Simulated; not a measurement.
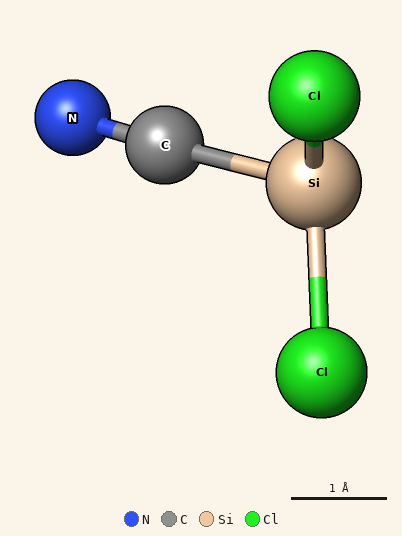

SiCNCl2 (multiplicity 2) (coarse preliminary run), before the relaxation. The picture is a ball-and-stick view, seen from a free direction.

The start comes from a force field.

Theory: UKS PBE-D4/def2-SVP.

The input:
```yaml
crystal:
  periodic: [false, false, false]
  atoms:
    - {symbol: N, position_ang: [1.247700, -1.383000, 1.572500]}
    - {symbol: C, position_ang: [0.720800, -0.757500, 0.674100]}
    - {symbol: Si, position_ang: [-0.035500, 0.163100, -0.796500]}
    - {symbol: Cl, position_ang: [-1.918200, -0.277400, -1.011800]}
    - {symbol: Cl, position_ang: [0.035000, 2.181100, -0.479700]}
basis:
  gaussian: {orbitals: def2-SVP}
magnetization: {spin_polarized: true, initial_magnetization: 1}
hamiltonian: {xc: pbe, dispersion: d4}
relax: {f_tol: 0.03, max_steps: 200}
```

Question: Where does the relaxation end?

Answer: Cl4 moves most after the best rigid fit: 0.15 Å. Largest moves by element: Cl 0.15 Å, N 0.08 Å, C 0.05 Å, Si 0.03 Å. Some distances before and after: Si3–Cl4 1.945 → 2.067 Å, N1–C2 1.215 → 1.176 Å, C2–Si3 1.893 → 1.854 Å, Si3–Cl5 2.044 → 2.067 Å. Bond angles that change, for instance: Cl4–Si3–Cl5 105.9° → 111.8°, C2–Si3–Cl4 111.3° → 107.4°, C2–Si3–Cl5 110.2° → 107.5°. Over 4 geometry steps the energy falls by 28.4 kJ/mol. The largest force component goes from 2.9 to 0.024 eV/Å. The run took about 19 core-seconds on a shared host.

Final geometry:

```xyz
5

N     1.2054   -1.3325    1.5201
C     0.6914   -0.7180    0.6592
Si   -0.0119    0.1813   -0.8013
Cl   -1.9824   -0.4106   -1.0012
Cl    0.1473    2.2061   -0.4181
```

The end point in the same view:

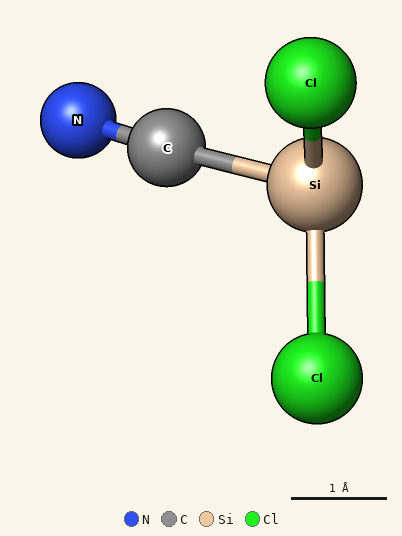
